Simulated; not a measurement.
# Zn3SnO: one candidate of a structure search

The task: take a trial cell of Zn3SnO to zero force and stress.

Method: DFT PBE, scalar-relativistic, plane waves, PAW.

**1. The starting structure**

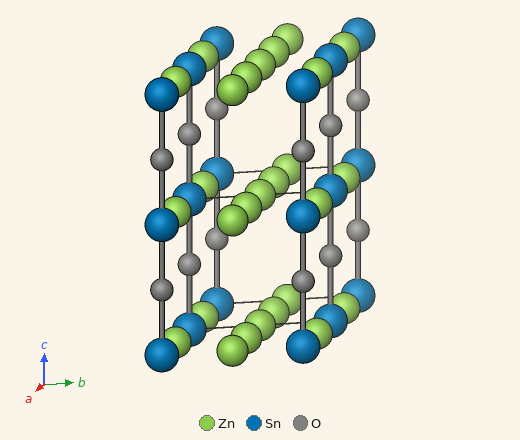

The starting structure, seen slightly off an axis (zinc green, tin blue, oxygen grey). 2×1×2 cells are drawn. Atoms on the faces are drawn again on the opposite ones.

As a file:

```xyz
5
Lattice="5.0207 0.0000 0.0000 -2.5104 4.3481 0.0000 0.0000 0.0000 4.4329" Properties=species:S:1:pos:R:3 pbc="T T T"
Zn    2.5104    0.0000    0.0000
Zn   -1.2552    2.1740    0.0000
Zn    1.2552    2.1740    0.0000
Sn    0.0000    0.0000    0.0000
O     0.0000    0.0000    2.2164
```

A structure generator made this guess: random cell by space group and Wyckoff sites (P6/mmm, No. 191). Its size is a rough estimate.

**2. A first look at the guess**

Contents of input.yaml:

```yaml
crystal:
  lattice:
    - [5.02074558, 0.0, 0.0]
    - [-2.51037279, 4.34809322, 0.0]
    - [0.0, 0.0, 4.43285356]
  atoms:
    - { symbol: Zn, position: [0.5, 0.0, 0.0] }
    - { symbol: Zn, position: [0.0, 0.5, 0.0] }
    - { symbol: Zn, position: [0.5, 0.5, 0.0] }
    - { symbol: Sn, position: [0.0, 0.0, 0.0] }
    - { symbol: O, position: [0.0, 0.0, 0.5] }
basis:
  ecutwfc: 420
kpoints:
  mp_grid: { grid: [6, 6, 4] }
hamiltonian:
  xc: pbe
scf:
  occupations: { method: gaussian, width: 0.1 }
  lower_state_search: "off"
output:
  forces: true
  stress: true
  eigenvalues: true
```

Run with:

```console
$ dft run input.yaml --threads 1 --pin off --max-ram 2560MiB --backend cpu --events-out ev --progress --plain --runs-dir out
```

The program printed, shortened:

```text
[...]
SCF converged after 8 iterations
Free energy (F): -16545.299587 eV
[...]
E sigma→0 (E₀):  -16545.295073 eV
Entropy (-TS):   -0.009027 eV (-1.805 meV/atom)
Fermi energy:    7.702978 eV
[...]
--- Forces (eV/Å), atoms counted from 1 ---
  atom   1  Zn    -0.00000000     0.00000000     0.00000000
  atom   2  Zn     0.00000000     0.00000000     0.00000000
  atom   3  Zn    -0.00000000     0.00000000     0.00000000
  atom   4  Sn     0.00000000     0.00000000     0.00000000
  atom   5  O      0.00000000     0.00000000     0.00000000
[...]
--- Stress (GPa, compression-positive) ---
       17.737485       0.000000      -0.000000
        0.000000      17.737485      -0.000000
       -0.000000      -0.000000      -5.500254
  P = ⅓ Tr σ = 9.9916 GPa (99.916 kbar)
--- Band table (eV; the first three rows and the last of 21) ---
[...]
```

Wall time 9.8 s (1 thread of AMD EPYC (Zen 3), shared host); peak memory 0.41 GiB.

From the probe: pressure 10.0 GPa, largest force 0.00 eV/Å, gap on this mesh none (metal). A guess like this is first relaxed loosely on the coarse mesh.

**3. Coarse relaxation**

input.yaml: that of step 2 with these lines changed.

```diff
@@ -24 +24,6 @@
   eigenvalues: true
+relax:
+  adjacent_minimum: "off"
+  f_tol: 0.04
+  max_steps: 70
+  cell: { stress_tol: 0.4 }
```

Run with:

```console
$ dft run input.yaml --threads 1 --pin off --max-ram 2560MiB --backend cpu --events-out ev --progress --plain --runs-dir out
```

The program printed:

```text
Warning: RAYON_NUM_THREADS=1 ignored (pool sized by the plan → 1); use --threads N
Engine: dft, x86_64-unknown-linux-gnu
Pseudopotentials: kind: paw
Pseudopotential: Zn, paw, valence charge 12, recommended cutoff 420 eV (normal), Zn.paw
Pseudopotential: Sn, paw, valence charge 14, recommended cutoff 420 eV (normal), Sn.paw
Pseudopotential: O, paw, valence charge 6, recommended cutoff 420 eV (normal), O.paw
Functional definition: PBE
  parameter kappa = 0.804
  parameter beta = 0.06672455060314922
  exchange = pbe_x(kappa = kappa, mu = beta*pi^2/3)
  correlation = pbe_c(beta = beta)
Crystal: 5 atoms, lattice volume = 96.772 Å³
Basis set: ecut = 420 eV, 1893 PW (Γ), exchange–correlation on 72×72×60 points (8 copies of the dense FFT grid, shifted against one another)
Bands: 34, of which v1, the nominal top of the filled ones, is band 28 counted from 1 (27 counted from 0)
Symmetry: 24 space group operations
Space group: P6/mmm (ITA 191), of the structure as read, at distance tolerance 4.6e-5 Å
k-points: 21 of 144
Non-local potential: Zn, projectors of the file, l = 0: 2, l = 1: 2, l = 2: 3, l = 3: 1
Non-local potential: Sn, projectors of the file, l = 0: 2, l = 1: 2, l = 2: 2, l = 3: 2
Non-local potential: O, projectors of the file, l = 0: 2, l = 1: 2, l = 2: 1
PAW form: soft (Blöchl's): semilocal exchange-correlation on the pseudo side does not see the compensation charge
PAW one-centre angular grid: Zn, 590 points (default); XC on 64 Gauss nodes
PAW one-centre angular grid: Sn, 590 points (default); XC on 64 Gauss nodes
PAW one-centre angular grid: O, 110 points (default); XC on 64 Gauss nodes
Initial density: superposition of atomic densities (neutral atoms: chi_scale 0, normalization atom), corrected by the library's trained network
Initial wavefunctions: pseudopotential atomic-orbital guess
Functional: x = pbe(κ = 0.804, μ = 0.2195149727645171), c = pbe(β = 0.06672455060314922)
SCF iter   1: F=—  HF=-16545.301778 eV  |F-HF|=—  |Δ(HF+E_count)|=         —  Δρ=4.94e-3  dr2=1.89e-2  ethr=1.77e-3  ⟨swp⟩=8.3  Hψ=3507  notcnv=0
preconditioner: auto → LDOS  [metal: Δε(μ)=0.067 eV  Ē_g=13.253 eV  σ=0.100 eV  W_gap=0.33  n_scr=20 (ndim 8)  ℏωp=28.2 eV  f_vac=0.160  D(μ)=1.87/eV (n_scr^D=8)  β→1.0]
SCF iter   2: F=—  HF=-16545.301529 eV  |F-HF|=—  |Δ(HF+E_count)|=   2.49e-4  Δρ=3.18e-3  dr2=4.90e-3  ethr=3.37e-5  ⟨swp⟩=2.0  Hψ=1452  notcnv=0  defer=13
SCF iter   3: F=—  HF=-16545.301571 eV  |F-HF|=—  |Δ(HF+E_count)|=   4.22e-5  Δρ=2.52e-3  dr2=4.15e-3  ethr=8.76e-6  ⟨swp⟩=2.0  Hψ=1206  notcnv=0  defer=16
SCF iter   4: F=—  HF=-16545.299832 eV  |F-HF|=—  |Δ(HF+E_count)|=   1.74e-3  Δρ=9.13e-4  dr2=7.00e-4  ethr=7.41e-6  ⟨swp⟩=2.1  Hψ=1013  notcnv=0  defer=16
SCF iter   5: F=—  HF=-16545.299589 eV  |F-HF|=—  |Δ(HF+E_count)|=   2.43e-4  Δρ=2.25e-4  dr2=4.36e-5  ethr=1.25e-6  ⟨swp⟩=2.0  Hψ=1115  notcnv=0  defer=16
SCF iter   6: F=—  HF=-16545.299587 eV  |F-HF|=—  |Δ(HF+E_count)|=   1.39e-6  Δρ=4.03e-5  dr2=1.87e-6  ethr=7.79e-8  ⟨swp⟩=2.1  Hψ=1252  notcnv=0  defer=7
SCF iter   7: F=—  HF=-16545.299587 eV  |F-HF|=—  |Δ(HF+E_count)|=   2.77e-7  Δρ=9.65e-6  dr2=1.23e-7  ethr=3.33e-9  ⟨swp⟩=2.0  Hψ=1087  notcnv=0  defer=7
SCF iter   8: F=-16545.299587 eV  HF=-16545.299587 eV  |F-HF|=7.06e-10  |Δ(HF+E_count)|=   1.81e-8  Δρ=1.33e-6  dr2=5.94e-10  ethr=1.79e-10  ⟨swp⟩=8.8  Hψ=3146  notcnv=0
SCF 1 converged in 8 iterations: F = -16545.299587 eV  dr2 = 5.94e-10
relax step   1: F+E_penalty+E_count = -16545.29958717 eV  Δ(F+E_penalty+E_count) = +0.000e0 eV  max|allowed force component| = 3.534e-29 eV/Å  Δτ_max = 0.0000 Å  P = +9.992 GPa  Ω = 96.772 Å³  (8 SCF iters, dr2 threshold 1.00e-7 eV, accepted)
Crystal: 5 atoms, lattice volume = 102.374 Å³
Basis set: ecut = 420 eV, 1989 PW (Γ), exchange–correlation on 72×72×60 points (8 copies of the dense FFT grid, shifted against one another)
Initial density: handed on by an earlier stage of this run
Initial wavefunctions: those handed on with the density
iter 1 solved again at ethr=2.94e-4 eV; its pass at ethr=3.10e-3 eV (dr2=1.65e-1 eV) is discarded
SCF iter   1: F=—  HF=-16546.033886 eV  |F-HF|=—  |Δ(HF+E_count)|=         —  Δρ=1.31e-2  dr2=1.64e-1  ethr=2.94e-4  ⟨swp⟩=1.2  Hψ=4820  notcnv=0
preconditioner: auto → LDOS  [metal: Δε(μ)=0.058 eV  Ē_g=12.890 eV  σ=0.100 eV  W_gap=0.31  n_scr=26 (ndim 8)  ℏωp=27.5 eV  f_vac=0.154  D(μ)=2.20/eV (n_scr^D=8)  β→1.0]
SCF iter   2: F=—  HF=-16546.041684 eV  |F-HF|=—  |Δ(HF+E_count)|=   7.80e-3  Δρ=1.25e-2  dr2=1.04e-1  ethr=2.93e-4  ⟨swp⟩=3.0  Hψ=1395  notcnv=0
SCF iter   3: F=—  HF=-16546.002229 eV  |F-HF|=—  |Δ(HF+E_count)|=   3.95e-2  Δρ=2.81e-3  dr2=1.38e-2  ethr=1.85e-4  ⟨swp⟩=2.0  Hψ=1430  notcnv=0  defer=20
SCF iter   4: F=—  HF=-16546.000189 eV  |F-HF|=—  |Δ(HF+E_count)|=   2.04e-3  Δρ=1.24e-3  dr2=2.54e-3  ethr=2.47e-5  ⟨swp⟩=2.9  Hψ=1173  notcnv=0  defer=20
SCF iter   5: F=—  HF=-16545.999688 eV  |F-HF|=—  |Δ(HF+E_count)|=   5.01e-4  Δρ=1.46e-4  dr2=3.75e-5  ethr=4.54e-6  ⟨swp⟩=2.9  Hψ=1140  notcnv=0  defer=20
SCF iter   6: F=—  HF=-16545.999699 eV  |F-HF|=—  |Δ(HF+E_count)|=   1.10e-5  Δρ=5.23e-5  dr2=2.16e-6  ethr=6.69e-8  ⟨swp⟩=2.0  Hψ=1282  notcnv=0  defer=20
SCF iter   7: F=-16545.999700 eV  HF=-16545.999700 eV  |F-HF|=5.45e-8  |Δ(HF+E_count)|=   3.61e-7  Δρ=1.16e-5  dr2=1.12e-7  ethr=8.93e-10  ⟨swp⟩=10.7  Hψ=4145  notcnv=0
SCF 2 converged in 7 iterations: F = -16545.999700 eV  dr2 = 1.12e-7
relax step   2: F+E_penalty+E_count = -16545.99969962 eV  Δ(F+E_penalty+E_count) = -7.001e-1 eV  max|allowed force component| = 2.714e-29 eV/Å  Δτ_max = 0.0000 Å  P = +3.306 GPa  Ω = 102.374 Å³  energy of the carried Pulay correction = -8.053e-3 eV  (7 SCF iters, dr2 threshold 5.00e-7 eV, accepted)
Crystal: 5 atoms, lattice volume = 104.690 Å³
Basis set: ecut = 420 eV, 2049 PW (Γ), exchange–correlation on 72×72×60 points (8 copies of the dense FFT grid, shifted against one another)
iter 1 solved again at ethr=6.24e-5 eV; its pass at ethr=3.10e-3 eV (dr2=3.49e-2 eV) is discarded
SCF iter   1: F=—  HF=-16546.136771 eV  |F-HF|=—  |Δ(HF+E_count)|=         —  Δρ=5.98e-3  dr2=3.50e-2  ethr=6.24e-5  ⟨swp⟩=2.0  Hψ=4570  notcnv=0
preconditioner: auto → LDOS  [metal: Δε(μ)=0.022 eV  Ē_g=12.645 eV  σ=0.100 eV  W_gap=0.12  n_scr=26 (ndim 8)  ℏωp=27.2 eV  f_vac=0.147  D(μ)=2.00/eV (n_scr^D=8)  β→1.0]
SCF iter   2: F=—  HF=-16546.138656 eV  |F-HF|=—  |Δ(HF+E_count)|=   1.88e-3  Δρ=6.05e-3  dr2=2.27e-2  ethr=6.24e-5  ⟨swp⟩=3.3  Hψ=1717  notcnv=0
SCF iter   3: F=—  HF=-16546.128989 eV  |F-HF|=—  |Δ(HF+E_count)|=   9.67e-3  Δρ=1.22e-3  dr2=1.39e-3  ethr=4.05e-5  ⟨swp⟩=2.8  Hψ=1617  notcnv=0  defer=4
SCF iter   4: F=—  HF=-16546.128652 eV  |F-HF|=—  |Δ(HF+E_count)|=   3.37e-4  Δρ=4.16e-4  dr2=2.64e-4  ethr=2.48e-6  ⟨swp⟩=2.7  Hψ=1355  notcnv=0  defer=4
SCF iter   5: F=—  HF=-16546.128658 eV  |F-HF|=—  |Δ(HF+E_count)|=   6.50e-6  Δρ=7.88e-5  dr2=9.98e-6  ethr=4.71e-7  ⟨swp⟩=2.0  Hψ=833  notcnv=0  defer=4
SCF iter   6: F=-16546.128658 eV  HF=-16546.128658 eV  |F-HF|=5.83e-8  |Δ(HF+E_count)|=   2.79e-9  Δρ=1.39e-5  dr2=2.86e-7  ethr=8.93e-10  ⟨swp⟩=9.6  Hψ=4901  notcnv=0
SCF 3 converged in 6 iterations: F = -16546.128658 eV  dr2 = 2.86e-7
relax step   3: F+E_penalty+E_count = -16546.12865807 eV  Δ(F+E_penalty+E_count) = -1.290e-1 eV  max|allowed force component| = 9.046e-30 eV/Å  Δτ_max = 0.0000 Å  P = +1.602 GPa  Ω = 104.690 Å³  energy of the carried Pulay correction = -1.135e-2 eV  (6 SCF iters, dr2 threshold 5.00e-7 eV, accepted)
[... 11 lines left out ...]
relax step   4: F+E_penalty+E_count = -16546.14658785 eV  Δ(F+E_penalty+E_count) = -1.793e-2 eV  max|allowed force component| = 1.546e-29 eV/Å  Δτ_max = 0.0000 Å  P = -0.098 GPa  Ω = 108.057 Å³  energy of the carried Pulay correction = -1.568e-2 eV  (6 SCF iters, dr2 threshold 5.00e-7 eV, accepted)
[... 11 lines left out ...]
relax step   5: F+E_penalty+E_count = -16546.14798429 eV  Δ(F+E_penalty+E_count) = -1.396e-3 eV  max|allowed force component| = 7.534e-30 eV/Å  Δτ_max = 0.0000 Å  P = +0.025 GPa  Ω = 107.963 Å³  energy of the carried Pulay correction = -1.561e-2 eV  (6 SCF iters, dr2 threshold 5.00e-7 eV, accepted)
[... 12 lines left out ...]
relax step   6: F+E_penalty+E_count = -16546.18762994 eV  Δ(F+E_penalty+E_count) = -3.965e-2 eV  max|allowed force component| = 6.734e-30 eV/Å  Δτ_max = 0.0000 Å  P = +0.435 GPa  Ω = 107.963 Å³  stress off target by 6.46e-1 GPa  SCF on the basis re-selected at this cell (its energy is not comparable with the rows above)  (7 SCF iters)
[... 11 lines left out ...]
relax step   7: F+E_penalty+E_count = -16546.18937935 eV  Δ(F+E_penalty+E_count) = -1.749e-3 eV  max|allowed force component| = 1.337e-29 eV/Å  Δτ_max = 0.0000 Å  P = +0.114 GPa  Ω = 109.002 Å³  energy of the carried Pulay correction = -1.250e-3 eV  (5 SCF iters, dr2 threshold 5.00e-7 eV, accepted)
iter 1 solved again at ethr=1.67e-7 eV; its pass at ethr=3.10e-3 eV (dr2=9.34e-5 eV) is discarded
SCF iter   1: F=—  HF=-16546.190066 eV  |F-HF|=—  |Δ(HF+E_count)|=         —  Δρ=1.53e-4  dr2=9.32e-7  ethr=1.67e-7  ⟨swp⟩=3.1  Hψ=5199  notcnv=0
preconditioner: auto → LDOS  [metal: Δε(μ)=0.071 eV  Ē_g=12.404 eV  σ=0.100 eV  W_gap=0.37  n_scr=26 (ndim 8)  ℏωp=26.6 eV  f_vac=0.144  D(μ)=2.04/eV (n_scr^D=8)  β→1.0]
SCF iter   2: F=—  HF=-16546.190734 eV  |F-HF|=—  |Δ(HF+E_count)|=   6.68e-4  Δρ=4.40e-5  dr2=1.38e-6  ethr=1.66e-9  ⟨swp⟩=2.2  Hψ=1314  notcnv=0
SCF iter   3: F=—  HF=-16546.190734 eV  |F-HF|=—  |Δ(HF+E_count)|=   2.00e-7  Δρ=3.46e-5  dr2=7.72e-7  ethr=1.66e-9  ⟨swp⟩=2.0  Hψ=1181  notcnv=0
SCF iter   4: F=—  HF=-16546.190734 eV  |F-HF|=—  |Δ(HF+E_count)|=   4.01e-7  Δρ=1.05e-5  dr2=7.64e-8  ethr=1.38e-9  ⟨swp⟩=2.0  Hψ=1035  notcnv=0
SCF iter   5: F=—  HF=-16546.190734 eV  |F-HF|=—  |Δ(HF+E_count)|=   2.02e-8  Δρ=2.76e-6  dr2=6.23e-9  ethr=1.36e-10  ⟨swp⟩=2.0  Hψ=1062  notcnv=0
SCF iter   6: F=-16546.190734 eV  HF=-16546.190734 eV  |F-HF|=1.06e-10  |Δ(HF+E_count)|=   1.58e-9  Δρ=3.60e-7  dr2=1.26e-10  ethr=5.71e-12  ⟨swp⟩=5.6  Hψ=2808  notcnv=0
SCF 8 converged in 6 iterations: F = -16546.190734 eV  dr2 = 1.26e-10
relax step   8: F+E_penalty+E_count = -16546.19073375 eV  Δ(F+E_penalty+E_count) = -1.354e-3 eV  max|allowed force component| = 6.325e-30 eV/Å  Δτ_max = 0.0000 Å  P = +0.113 GPa  Ω = 109.002 Å³  stress off target by 1.44e-1 GPa  SCF on the basis re-selected at this cell (its energy is not comparable with the rows above)  (6 SCF iters)
basis re-selected at this cell: Δ(F+E_penalty+E_count) = -1.354e-3 eV, ΔP = -0.001 GPa vs the last step (what re-selecting the basis moved, of the pressure what is left beyond the Pulay correction that the steps carried, after the strain that the cell walked since its last selection, with what the two solves' SCF thresholds leave and, on support functions, any second-order correction that the steps lacked; it is no measure of the basis error at this ecutwfc). This SCF's stress stands 1.44e-1 GPa from its target on what of the cell is left free (relax.cell.stress_tol is 4.00e-1 GPa) and its largest allowed force component is 6.33e-30 eV/Å (relax.f_tol is 4.00e-2 eV/Å): within both
SCF converged after 6 iterations
Free energy (F): -16546.190734 eV
Harris-Foulkes:  -16546.190734 eV  (|F-HF|=1.06e-10)
Internal energy: -16546.180513 eV  (E = F + TS)
E sigma→0 (E₀):  -16546.185623 eV
Entropy (-TS):   -0.010221 eV (-2.044 meV/atom)
Fermi energy:    6.562148 eV
--- Per-component energies (eV) ---
  E_band       = -152.349174
  E_kinetic    = 751.480019
  E_local      = -7432.052615  (includes V_loc(G=0)·N_el)
  E_nonlocal   = 1850.797382
  E_hartree    = 3297.602643
  E_xc         = -864.707223
  E_vxc        = -341.747296  (∫ρ·V_xc dr)
  E_paw        = -9774.759660  (= ΣΔE_a)
  E_vpaw       = -1576.034370  (= ΣTr[D̂ρ^β])
  E_aug_tail   = 0.001366  (compensation charges beyond the density's cutoff)
  E_ewald      = -4374.542425
  E_smearing   = -0.010221  (= −TS)
  E_closure    = -0.000000  (closes the sum)
  Σ components = -16546.190734   (vs F -16546.190734, Δ=0.00e0)
--- Forces (eV/Å), atoms counted from 1 ---
  atom   1  Zn     0.00000000     0.00000000     0.00000000
  atom   2  Zn     0.00000000     0.00000000     0.00000000
  atom   3  Zn     0.00000000     0.00000000     0.00000000
  atom   4  Sn    -0.00000000     0.00000000     0.00000000
  atom   5  O      0.00000000     0.00000000     0.00000000
  max |Σ_I F_I| component: 1.04e-29 eV/Å
--- Stress (GPa, compression-positive) ---
        0.143844       0.000000       0.000000
        0.000000       0.143844       0.000000
        0.000000       0.000000       0.051583
  P = ⅓ Tr σ = 0.1131 GPa (1.131 kbar)
--- Band table (eV; the first three rows and the last of 21) ---
  k-point 0: bands = ["-15.1525", "-14.8465", "-14.8465", "-14.6841", "-14.6841", "-10.3737", "-2.0550", "-1.3968", "-1.1724", "-1.1724", "-0.9859", "-0.8638", "-0.8638", "-0.6738", "-0.6738", "-0.6151", "-0.5146", "-0.5146", "-0.4859", "-0.4859", "-0.4125", "-0.2232", "1.3248", "2.7503", "2.7503", "5.4343", "5.5282", "6.2404", "6.2404", "6.4199", "6.4199", "8.9962", "12.7089", "13.8119"]
  k-point 1: bands = ["-14.9955", "-14.8463", "-14.8463", "-14.6909", "-14.6909", "-10.5636", "-2.7473", "-1.4124", "-1.1711", "-1.1711", "-1.0043", "-0.8822", "-0.8822", "-0.6630", "-0.6630", "-0.6180", "-0.5169", "-0.5169", "-0.5035", "-0.4709", "-0.4709", "-0.2232", "2.0959", "3.2206", "3.2206", "5.7536", "5.8010", "5.8010", "6.5494", "6.5494", "6.8241", "7.0392", "11.9127", "11.9127"]
  k-point 2: bands = ["-14.8460", "-14.8460", "-14.8210", "-14.6975", "-14.6975", "-10.7773", "-3.2757", "-1.4119", "-1.1697", "-1.1697", "-1.0223", "-0.8995", "-0.8995", "-0.6538", "-0.6538", "-0.6209", "-0.5191", "-0.5191", "-0.4928", "-0.4542", "-0.4542", "-0.2231", "2.8613", "4.4293", "4.4293", "4.4393", "4.4393", "5.3956", "6.0095", "6.9879", "6.9879", "8.9684", "10.5399", "10.5399"]
  k-point 20: bands = ["-14.8408", "-14.8408", "-14.8174", "-14.6972", "-14.6972", "-10.7753", "-2.4661", "-1.0955", "-1.0955", "-1.0372", "-0.9444", "-0.9444", "-0.8598", "-0.8400", "-0.8400", "-0.7098", "-0.7098", "-0.6121", "-0.6121", "-0.5815", "-0.5646", "-0.3925", "1.5427", "1.5427", "4.1084", "4.1084", "5.4237", "7.9297", "7.9297", "7.9836", "7.9836", "9.1181", "9.5342", "13.7315"]
--- Relaxed structure (6 steps of the walk, 6 accepted, 2 SCFs on fresh bases) ---
  F+E_penalty+E_count = -16546.19073375 eV   max|allowed force component| = 6.325e-30 eV/Å   (the final SCF, on the basis selected at the relaxed cell)
  cell:  # Å, volume = 109.0023 Å³
    - [5.494947801466985, -1.7972587046656563e-32, 1.1232866904160352e-33]
    - [-2.7474739007334925, 4.758764388539859, 2.800641510441045e-18]
    - [9.917581610441272e-34, 2.8552363218159713e-18, 4.1684829927373706]
  atoms:
    - { symbol: Zn, position: [0.5, -1.9415390833379744e-34, -2.1382117680737565e-50] }
    - { symbol: Zn, position: [-1.0077837539928083e-37, 0.5, -9.62964972193618e-35] }
    - { symbol: Zn, position: [0.5, 0.5, -9.62964972193618e-35] }
    - { symbol: Sn, position: [1.1717166204928361e-34, 2.746207372630142e-34, -3.7092061506874214e-68] }
    - { symbol: O, position: [0.0, 4.81482486096809e-35, 0.49999999999999994] }
```

Run time: 81 s. Hardware: 1 thread of AMD EPYC (Zen 3), shared host; peak memory 0.45 GiB.

Relaxation path:

```
step  E - E(step 1) (eV/cell)  largest force component (eV/Å)  pressure (GPa)  volume (Å³)
   1                   0.0000                          0.0000            9.99        96.77
   2                  -0.7001                          0.0000            3.31       102.37
   3                  -0.8291                          0.0000            1.60       104.69
   4                  -0.8470                          0.0000           -0.10       108.06
   5                  -0.8484                          0.0000            0.02       107.96
   6                  -0.8880                          0.0000            0.44       107.96
   7                  -0.8898                          0.0000            0.11       109.00
   8                  -0.8911                          0.0000            0.11       109.00
```

Step 1 is the start. Steps 6, 8 each repeat the geometry before them on a plane-wave basis chosen anew, so the energy can jump there without any move.

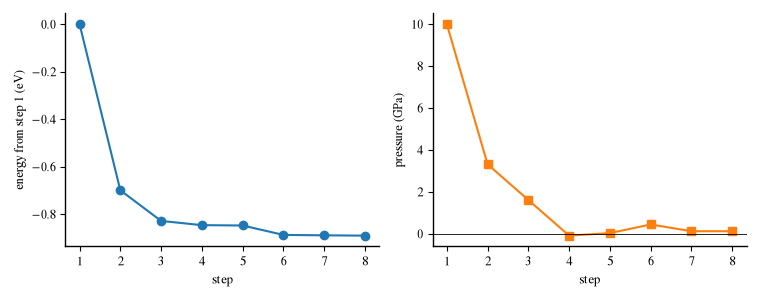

Energy and pressure along the relaxation.

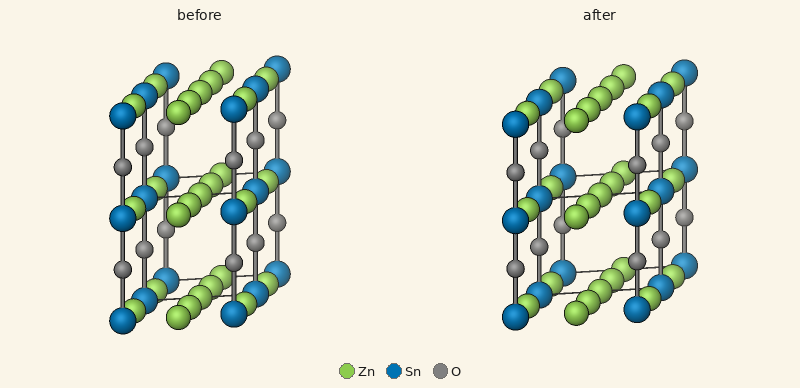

The structure before (left) and after (right) the relaxation, drawn at the same scale.

|  | before | after | change |
| --- | --- | --- | --- |
| a (Å) | 5.021 | 5.495 | +9.4 % |
| b (Å) | 5.021 | 5.495 | +9.4 % |
| c (Å) | 4.433 | 4.168 | -6.0 % |
| volume (Å³/atom) | 19.35 | 21.80 | +12.6 % |
| shortest distance (Å) | 2.216 | 2.084 | -6.0 % |
| space group (0.01 Å) | P6/mmm | P6/mmm | same |

Forces and stress were held to the start's 24 operations: a distortion of lower symmetry was not tested.

(Continued in part 2 of 2.)
